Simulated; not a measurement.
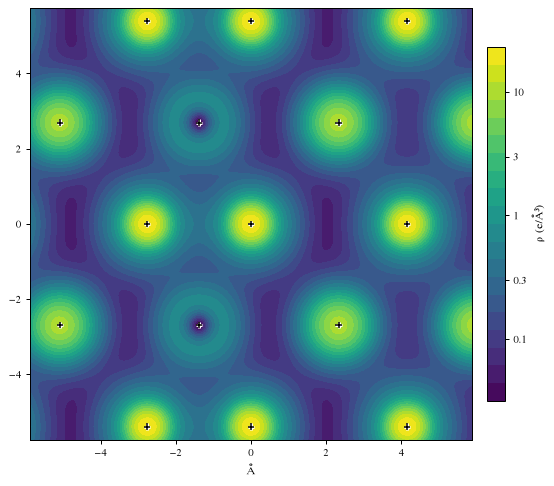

The valence charge density (pseudo) on a plane through atoms (crosses mark nuclei in the plane).

Level of theory: DFT, r2SCAN+rVV10, plane waves, PAW.

Candidates:
A. Sb3PPb2, a = 3.81 Å, b = 3.81 Å, c = 11.07 Å, α = 90.00°, β = 90.00°, γ = 90.00°. Space group P4/mmm; a cell that goes back to a database of computed crystals (as listed there, or changed since), not necessarily the ambient phase; started from the Mg3HgAu2-123 prototype, which need not be the ambient phase.
B. SiAu2O3, a = 5.81 Å, b = 5.93 Å, c = 5.49 Å, α = 90.00°, β = 90.00°, γ = 90.00°. Space group Cmmm; a cell that goes back to a database of computed crystals (as listed there, or changed since), not necessarily the ambient phase; started from the CeAl2Cu3-65 prototype, which need not be the ambient phase.

Question: Which system is this?

Answer: Candidate A: Sb3PPb2 on the (110) plane of the conventional cell, which holds Sb, P and Pb. Sb–Sb (2.76 Å): ρ at the midpoint is about 0.41 e/Å³. Sb–P (3.03 Å): ρ is about 0.23 e/Å³ halfway.

Wall-clock times with 6 atoms in the input: r2SCAN+rVV10 single point, 34 s; r2SCAN+rVV10 relaxation, 91 s. They ran on 2 threads of Arm Neoverse V2. This isn't a like-for-like benchmark. The hosts were shared with other jobs. The program was a development build.
